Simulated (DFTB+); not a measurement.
## Run report: C4H7P, excited-state calculation

System: C4H7P, SMILES C1=CCPC1.
Method: DFTB2, R-SCC (DFTB+ 25.1).

The geometry comes from this level: GFN2-xTB.

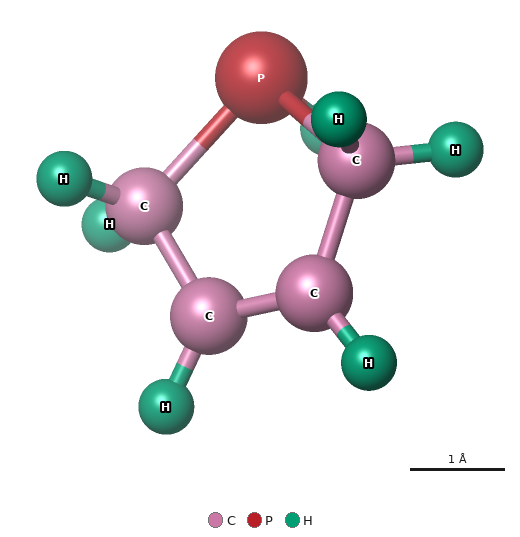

**Figure 1.** The structure as given in the input (ball-and-stick view, seen at a tilt). Bond lengths as drawn: C–C 1.32 to 1.50 Å, C–H 1.08 to 1.10 Å, C–P 1.87 Å and H–P 1.41 Å.

### The input (dftb_in.hsd)
```
# DFTB2 excited states
Geometry = xyzFormat {
  <<< "geo.xyz"
}
Hamiltonian = DFTB {
  SCC = Yes
  SlaterKosterFiles = Type2FileNames {
    Prefix = "slakos/"
    Separator = ""
    Suffix = ".spl"
    LowerCaseTypeName = Yes
  }
  MaxAngularMomentum = {
    C = "p"
    P = "d"
    H = "s"
  }
  SCCTolerance = 1e-08
}
ExcitedState = {
  Casida = {
    NrOfExcitations = 6
    Symmetry = Singlet
    Diagonaliser = Arpack {}
  }
}
Options = {
  WriteResultsTag = Yes
}
ParserOptions = {
  ParserVersion = 14
}
```

### File geo.xyz
```
12

C     -0.883340     0.784240     0.004660
C     -0.170910     0.468310     1.070960
C      0.785340    -0.675600     0.919390
P      0.943680    -0.972840    -0.918840
C     -0.646560    -0.040270    -1.224150
H     -1.628800     1.563700    -0.019140
H     -0.260580     0.957190     2.028350
H      0.384860    -1.573610     1.403720
H      1.763240    -0.476720     1.362840
H      1.753450     0.157260    -1.124900
H     -1.468010    -0.751550    -1.369450
H     -0.572350     0.559890    -2.133430
```

Hardware: 1 thread of AMD EPYC (Zen 3), 192 GiB of memory available, shared host.

Launched with:
```bash
dftb+ > output.log
```

### Log
```
|  DFTB+ development version (commit: a23bfb2)

Reading input file 'dftb_in.hsd'
Parser version: 14

--------------------------------------------------------------------------------
Reading SK-files:
./slakos/cc.spl
./slakos/cp.spl
./slakos/ch.spl
./slakos/pp.spl
./slakos/ph.spl
./slakos/hh.spl
Done.

Processed input in HSD format written to 'dftb_pin.hsd'

Starting initialization...
--------------------------------------------------------------------------------
OpenMP threads:              1
Chosen random seed:          392785706
Current stacksize:           unlimited
Mode:                        Static calculation
Self consistent charges:     Yes
SCC-tolerance:                 0.100000E-07
Max. scc iterations:                    100
Shell resolved Hubbard:      No
Spin polarisation:           No
Nr. of up electrons:            14.000000
Nr. of down electrons:          14.000000
Periodic boundaries:         No
Electronic solver:           Relatively robust
Casida solver:               Arpack
Mixer:                       Broyden mixer
Mixing parameter:                  0.200000
Nr. of chrg. vec. in memory:            100
Max. SCC-cycles:                        100
Electronic temperature:              0.100000E-07 H      0.272114E-06 eV
Initial charges:             Set automatically (system chrg:   0.000E+00)
Included shells:             C:  s, p
                             P:  s, p, d
                             H:  s
Extra options:
                             Mulliken analysis

--------------------------------------------------------------------------------

***  Geometry step: 0

 iSCC Total electronic   Diff electronic      SCC error
    1   -0.11497883E+02    0.00000000E+00    0.19934145E+00
    2   -0.11500174E+02   -0.11497883E+02    0.13384328E+00
    3   -0.11502034E+02   -0.22913618E-02    0.11451169E-01
    4   -0.11502046E+02   -0.18590522E-02    0.19021176E-02
    5   -0.11502046E+02   -0.12069261E-04    0.10776277E-02
    6   -0.11502046E+02   -0.31321833E-06    0.88338779E-04
    7   -0.11502046E+02   -0.72782816E-07    0.69178909E-05
    8   -0.11502046E+02   -0.89784002E-09    0.24585339E-05
    9   -0.11502046E+02   -0.28030911E-11    0.15096950E-06
   10   -0.11502046E+02   -0.22115643E-11    0.45709613E-07
   11   -0.11502046E+02   -0.71054274E-14    0.20803623E-07
   12   -0.11502046E+02    0.00000000E+00    0.59095839E-10

Total Energy:                      -11.2827909153 H         -307.0204 eV
Extrapolated to 0K:                -11.2827909153 H         -307.0204 eV
Total Mermin free energy:          -11.2827909153 H         -307.0204 eV
Force related energy:              -11.2827909153 H         -307.0204 eV

--------------------------------------------------------------------------------
--------------------------------------------------------------------------------
SCC                                    +       0.01 ( 50.1%)       0.02 ( 67.6%)
Post-SCC processing                    +       0.01 ( 44.2%)       0.01 ( 29.4%)
--------------------------------------------------------------------------------
Missing                                +       0.00 (  5.7%)       0.00 (  2.9%)
Total                                  =       0.02 (100.0%)       0.03 (100.0%)
--------------------------------------------------------------------------------
```

### File detailed.out
```
Fermi distribution function

Calculation with static geometry

********************************************************************************
 iSCC Total electronic   Diff electronic      SCC error
   12   -0.11502046E+02    0.00000000E+00    0.59095839E-10
********************************************************************************

 Total charge:    -0.00000000

 Atomic gross charges (e)
 Atom           Charge
    1      -0.08406994
    2      -0.08408329
    3      -0.12304267
    4      -0.00002164
    5      -0.12300196
    6       0.07370934
    7       0.07373199
    8       0.06491304
    9       0.06416926
   10       0.00864620
   11       0.06487168
   12       0.06417799

Nr. of electrons (up):     28.00000000
Atom populations (up)
 Atom       Population
    1       4.08406994
    2       4.08408329
    3       4.12304267
    4       5.00002164
    5       4.12300196
    6       0.92629066
    7       0.92626801
    8       0.93508696
    9       0.93583074
   10       0.99135380
   11       0.93512832
   12       0.93582201

l-shell populations (up)
 Atom Sh.   l       Population
    1   1   0       1.21948061
    1   2   1       2.86458933
    2   1   0       1.21946277
    2   2   1       2.86462052
    3   1   0       1.25903537
    3   2   1       2.86400730
    4   1   0       1.67522796
    4   2   1       3.24634382
    4   3   2       0.07844986
    5   1   0       1.25903297
    5   2   1       2.86396899
    6   1   0       0.92629066
    7   1   0       0.92626801
    8   1   0       0.93508696
    9   1   0       0.93583074
   10   1   0       0.99135380
   11   1   0       0.93512832
   12   1   0       0.93582201

Orbital populations (up)
 Atom Sh.   l   m       Population  Label
    1   1   0   0       1.21948061  s
    1   2   1  -1       0.96010935  p_y
    1   2   1   0       0.93164823  p_z
    1   2   1   1       0.97283175  p_x
    2   1   0   0       1.21946277  s
    2   2   1  -1       0.95261567  p_y
    2   2   1   0       0.94059495  p_z
    2   2   1   1       0.97140990  p_x
    3   1   0   0       1.25903537  s
    3   2   1  -1       0.94490836  p_y
    3   2   1   0       0.97220205  p_z
    3   2   1   1       0.94689688  p_x
    4   1   0   0       1.67522796  s
    4   2   1  -1       1.32162154  p_y
    4   2   1   0       0.97817742  p_z
    4   2   1   1       0.94654487  p_x
    4   3   2  -2       0.00014197  d_xy
    4   3   2  -1       0.02722844  d_yz
    4   3   2   0       0.00479359  d_z2
    4   3   2   1       0.03072285  d_xz
    4   3   2   2       0.01556301  d_x2-y2
    5   1   0   0       1.25903297  s
    5   2   1  -1       0.94784762  p_y
    5   2   1   0       0.94685922  p_z
    5   2   1   1       0.96926215  p_x
    6   1   0   0       0.92629066  s
    7   1   0   0       0.92626801  s
    8   1   0   0       0.93508696  s
    9   1   0   0       0.93583074  s
   10   1   0   0       0.99135380  s
   11   1   0   0       0.93512832  s
   12   1   0   0       0.93582201  s

Fermi level:                        -0.1417948747 H           -3.8584 eV
Band energy:                       -10.9826055573 H         -298.8519 eV
TS:                                  0.0000000000 H            0.0000 eV
Band free energy (E-TS):           -10.9826055573 H         -298.8519 eV
Extrapolated E(0K):                -10.9826055573 H         -298.8519 eV
Input / Output electrons (q):     28.0000000000     28.0000000000

Energy H0:                         -11.5061346546 H         -313.0979 eV
Energy SCC:                          0.0040886612 H            0.1113 eV
Total Electronic energy:           -11.5020459934 H         -312.9866 eV
Repulsive energy:                    0.2192550781 H            5.9662 eV
Total energy:                      -11.2827909153 H         -307.0204 eV
Extrapolated to 0:                 -11.2827909153 H         -307.0204 eV
Total Mermin free energy:          -11.2827909153 H         -307.0204 eV
Force related energy:              -11.2827909153 H         -307.0204 eV

Non-constrained calculation

SCC converged

Dipole moment:   -0.08775146    0.04616251    0.07229845 au
Dipole moment:   -0.22304199    0.11733341    0.18376435 Debye
```

### File band.out
```
 KPT            1  SPIN            1  KWEIGHT    1.0000000000000000
     1    -18.6684  2.00000
     2    -16.0113  2.00000
     3    -15.6653  2.00000
     4    -12.7542  2.00000
     5    -11.8915  2.00000
     6    -10.5244  2.00000
     7     -9.9013  2.00000
     8     -9.0910  2.00000
     9     -8.8722  2.00000
    10     -8.0775  2.00000
    11     -7.7561  2.00000
    12     -7.5774  2.00000
    13     -6.3335  2.00000
    14     -6.3019  2.00000
    15     -1.4150  0.00000
    16     -0.9689  0.00000
    17     -0.4789  0.00000
    18      1.2559  0.00000
    19      1.5083  0.00000
    20      1.9880  0.00000
    21      7.2391  0.00000
    22      9.9640  0.00000
    23     10.2081  0.00000
    24     10.5051  0.00000
    25     10.7243  0.00000
    26     12.0289  0.00000
    27     12.4728  0.00000
    28     13.7511  0.00000
    29     15.5749  0.00000
    30     18.1263  0.00000
    31     20.2393  0.00000
    32     28.7800  0.00000
```

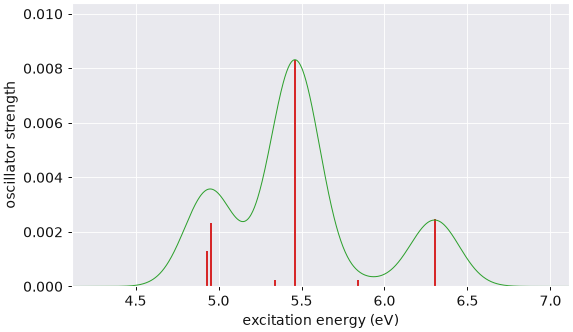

**Figure 2.** Computed excitations as sticks (degenerate states added up, dark ones marked on the axis), with a Gaussian envelope of 0.35 eV full width at half maximum, scaled to the tallest. Of the 6 states the lowest lies at 4.93 eV (f = 0.001); the strongest line is at 5.46 eV, or 227 nm (f = 0.008).

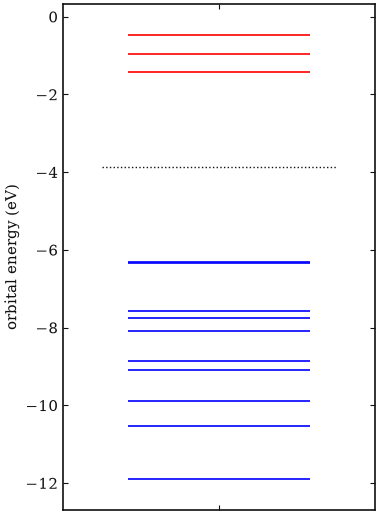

**Figure 3.** Orbital energies near the frontier; the dotted line parts filled from empty levels, and levels within 0.02 eV of each other stand side by side. Highest filled −6.30 eV, lowest empty −1.41 eV, 4.89 eV apart.

### Summary

```tsv
quantity	value
outcome	converged
total energy	−11.282791 hartree
basis functions	32
HOMO	−6.30 eV
LUMO	−1.41 eV
dipole moment	0.31 D
lowest excitation	4.93 eV
peak memory	0.069 GiB
```

### Notes

Settings chosen away from the usual ones: roots.

Time and hardware: the DFTB+ run behind this (12 atoms in its input) took 0.1 s of wall time on one thread of AMD EPYC 7R43 (Zen 3). The machine was shared, so the time is rough.
